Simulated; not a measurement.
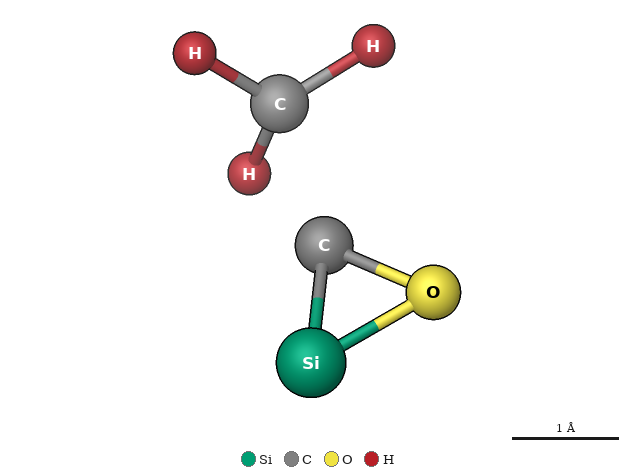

The structure as it stands in the input.

Input:

```yaml
crystal:
  periodic: [false, false, false]
  atoms:
    - {symbol: Si, position_ang: [0.975601, -1.806676, 1.098114]}
    - {symbol: C, position_ang: [0.291670, -0.771507, 0.323327]}
    - {symbol: C, position_ang: [-0.262445, 0.949710, -0.352516]}
    - {symbol: O, position_ang: [-0.023091, -2.010558, 0.167516]}
    - {symbol: H, position_ang: [-0.953455, 0.742945, -1.129274]}
    - {symbol: H, position_ang: [-0.657193, 1.322192, 0.557996]}
    - {symbol: H, position_ang: [0.682327, 1.348904, -0.620191]}
basis:
  gaussian: {orbitals: def2-SVP}
total_charge: 1
hamiltonian: {xc: pbe, dispersion: d4}
relax: {f_tol: 0.03, max_steps: 250}
```

It was started with:

```sh
dft run in.yaml --threads 2 --pin off --events-out ev --progress --plain --max-ram 4352MiB
```

Output (its end):

```
mean field -12023.83585190 eV, -441.8678175087 hartree, gradient 1.2e-5 eV, S^2 0.000000; 1 other end points of the search recorded, 0 dependent functions left out
the calculation of the forces begins
reference -12023.83588319 eV, -441.8678186586 hartree; 18, 18 occupied and 57, 57 virtual orbitals, 829 factors
Total energy: -12023.94887763 eV, -441.8719711277 hartree
Atom 0 at     1.105922    -1.910207     1.273045 Å, force    -0.007248    -0.002194    -0.008247 eV/Å
Atom 1 at     0.234366    -0.548577     0.269928 Å, force    -0.003678    -0.023543    -0.000790 eV/Å
Atom 2 at    -0.217407     0.718207    -0.276350 Å, force    -0.001988     0.011532     0.006329 eV/Å
Atom 3 at    -0.160072    -1.719025    -0.085579 Å, force     0.014077     0.024098     0.011334 eV/Å
Atom 4 at    -0.960585     0.605177    -1.089447 Å, force    -0.000605    -0.004012    -0.000682 eV/Å
Atom 5 at    -0.623428     1.331183     0.563419 Å, force    -0.000380    -0.002738    -0.005300 eV/Å
Atom 6 at     0.674617     1.298253    -0.610045 Å, force    -0.000179    -0.003143    -0.002644 eV/Å
Dipole moment:     0.252869     0.215953     0.262917 e Å
```

Cost: the run behind this (7 atoms in its input) took 12 s of wall time on 2 threads of Arm Neoverse V1. The host was shared, so the time is rough. The program was a development build.
